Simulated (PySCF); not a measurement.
# C₅H₁₅OW (charge −1): what the fields show

Input file:

```
mol = gto.M(atom='''
W      0.13958    -0.02885     0.08052
O      1.60350    -0.13300     0.99431
C     -0.93523     1.37024     1.46260
H     -2.02137     1.41511     1.22178
H     -0.84378     1.04351     2.52071
H     -0.54289     2.40818     1.38557
C     -1.08269    -1.37535     1.38916
H     -0.81163    -2.44393     1.24542
H     -0.94826    -1.12673     2.46412
H     -2.16862    -1.28370     1.16170
C      1.45866    -0.06064    -1.75731
H      0.95347     0.00031    -2.74282
H      2.17388     0.78964    -1.68417
H      2.05129    -1.00311    -1.73312
C     -0.37976     1.79822    -1.12452
H     -0.45873     1.58796    -2.21348
H     -1.30989     2.31368    -0.79822
H      0.44860     2.53231    -1.00573
C     -0.59869    -1.70821    -1.22463
H     -0.63594    -1.43448    -2.30210
H      0.11942    -2.55454    -1.13875
H     -1.59466    -2.10662    -0.93021''',
    basis={'W': 'def2-SVP', 'O': 'def2-SVP', 'C': 'def2-SVP', 'H': 'def2-SVP'},
    ecp={'W': 'def2-SVP'},
    charge=-1, spin=0)
mf = dft.RKS(mol, xc='PBE')
mf.grids.atom_grid = (75, 302)  # f atoms: at least (60, 302), unpruned
mf = mf.density_fit()  # W def2-universal-JKFIT, O def2-universal-JKFIT, C def2-universal-JKFIT, H def2-universal-JKFIT
mf.conv_tol = 1e-09; mf.max_cycle = 55
mf.kernel(dm0)
```

Launched as:

```sh
OMP_NUM_THREADS=4 python run.py
```

Core potentials replace the inner electrons of W.

Level of theory: RKS PBE, W def2-SVP with ECP60, O def2-SVP, C def2-SVP, H def2-SVP; non-relativistic Hamiltonian with scalar-relativistic core potentials where named; density fitting (PySCF 2.14.0).

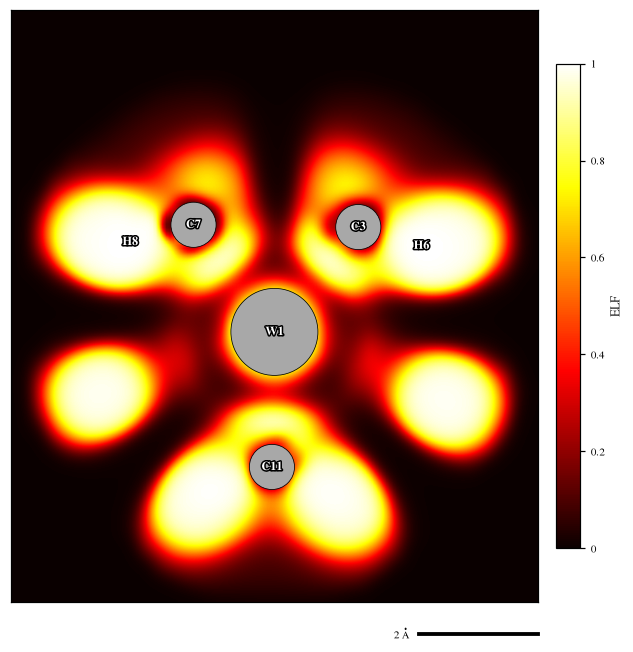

Figure 1. Electron localisation function on the plane of atoms C3, W1 and C7. Grey discs cover the atomic cores.

> Describe what can be read from this map.

- Atoms in the plane: W, C and H.
- C–W (2.24 Å): the ELF peaks at about 0.95 in the valence shell of C, 0.7 Å from its nucleus, and is about 0.50 at the midpoint.
- C–H (1.11 Å): the ELF climbs to about 1 towards the hydrogen, as it does in any bond to H: a covalent bond by its length.

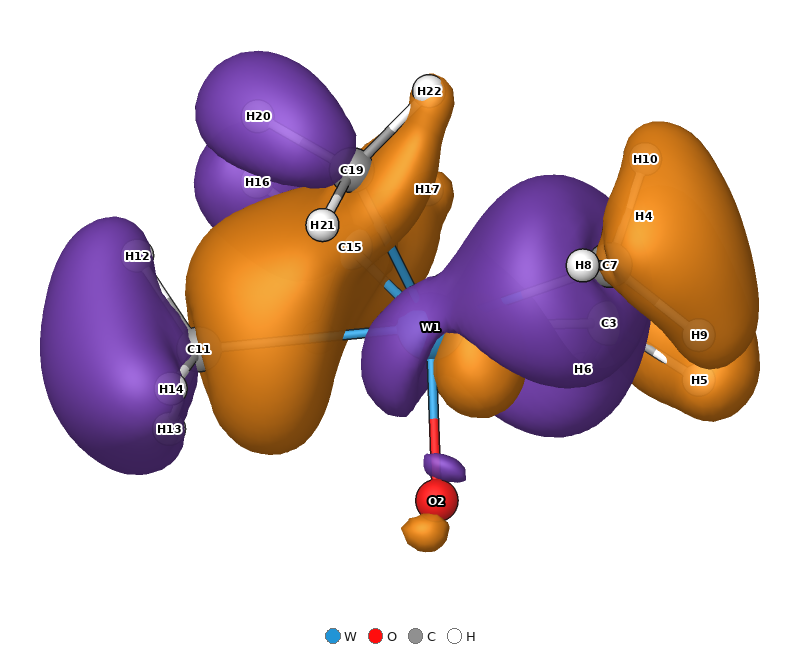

Figure 2. The HOMO at ±0.08 Å⁻³ᐟ² (orange and purple are the two phases), seen from one side.

> Describe this orbital and give its energy.

It lies mainly on C11 (about 25 %), W1 (about 15 %), C3 (about 15 %) and C7 (about 15 %). Its energy is −0.93 eV.

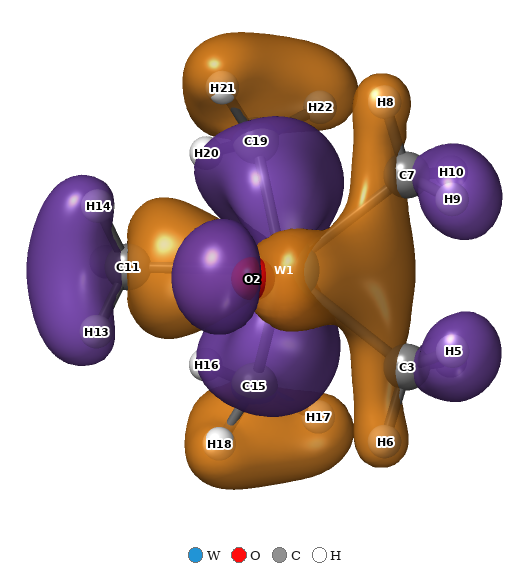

Figure 3. The HOMO−1 at ±0.06 Å⁻³ᐟ² (orange and purple are the two phases), seen at a tilt.

> Where does this orbital lie, and at what energy?

Its weight (Hirshfeld) is mainly on W1 (about 35 %), C11 (about 15 %), C19 (about 15 %), C15 (about 15 %) and O2 (about 5 %). Its energy is −1.42 eV.

Timing: the PySCF run behind this (22 atoms in its input) took 18 s of wall time on 4 threads of Arm Neoverse V1. The host was shared, so the time is rough.
